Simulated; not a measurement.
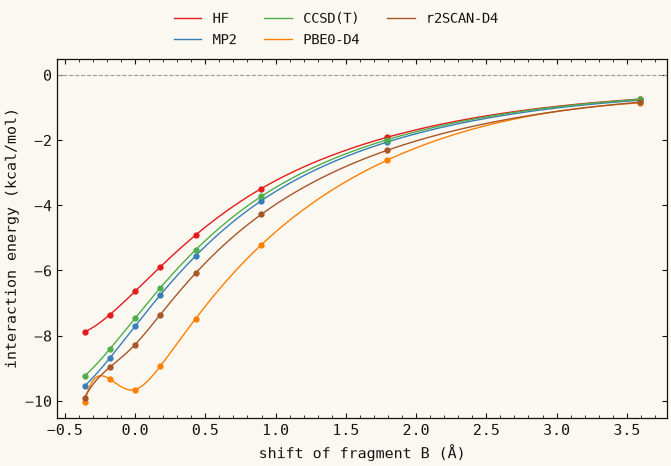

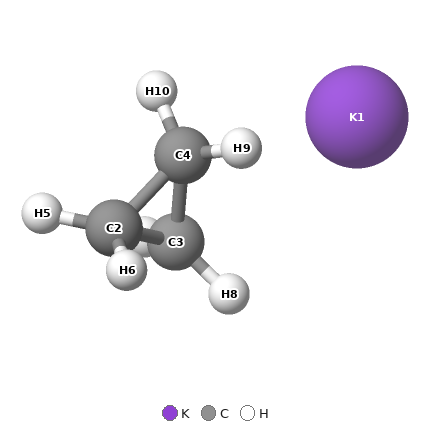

Interaction curve of the pair K⁺ (A) and C₃H₆ (B), SMILES [K+].C1CC1, from the arrangement drawn (closest contact, H···H pairs aside, K1···C4 3.59 Å and its like; others can bind more strongly), without the energy that it costs to deform the partners. Def2-TZVPPD, cores frozen in correlated methods. Fragment B of a pair is moved rigidly from the minimum (PBE0-D4/def2-TZVP) along the line between the fragments' mean atom positions; interaction energies with counterpoise. The outer core of Li, Na, Mg and K is correlated. Splines pass through the computed points, which are marked.

### Order the curves at 0.18 Å, where they differ most.

PBE0-D4 −8.93, r2SCAN-D4 −7.35, MP2 −6.75, CCSD(T) −6.53, HF −5.89 kcal/mol, from lowest to highest.

### Which curve follows CCSD(T) best, and which worst?

Best MP2, worst PBE0-D4; largest departures, offsets in depth included: MP2 0.31, r2SCAN-D4 0.82, HF 1.35, PBE0-D4 2.40 kcal/mol. CCSD(T) is in the same finite basis, not at its limit.

Time and hardware: 188 of the runs behind this took 0.1 to 70 s of wall time each (median 2.1 s), on 4 threads of Intel Xeon Platinum 8488C. The hosts were shared with other jobs. The program was a development build.
